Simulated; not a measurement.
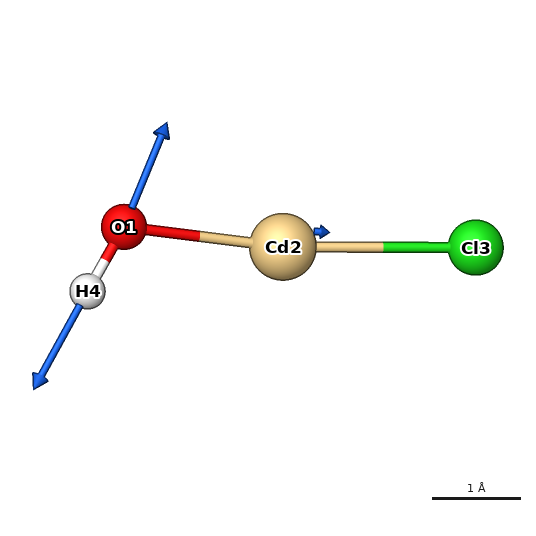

Arrows show the forces on the atoms, 0.2 Å of arrow for 1 eV/Å; forces under a tenth of the largest aren't drawn. Level of theory: PBE-D4/def2-TZVPP.

Question: Which bond do the forces act along most?

Answer: O1–H4, now 0.883 Å: the forces push its atoms apart, so a first step downhill lengthens it.

List the force components in the frame of the picture (x right, y up, z towards the viewer), in eV/Å.

```json
{"atom": "O1", "Fx": "2.05", "Fy": "4.99", "Fz": "−1.36"}
{"atom": "Cd2", "Fx": "0.95", "Fy": "−0.06", "Fz": "−0.18"}
{"atom": "Cl3", "Fx": "−0.30", "Fy": "−0.02", "Fz": "0.03"}
{"atom": "H4", "Fx": "−2.70", "Fy": "−4.90", "Fz": "1.52"}
```

Run time: the PBE-D4/def2-TZVPP run behind this (4 atoms in its input) took 0.55 s of wall time on 4 threads (processor not recorded). The program was a development build.
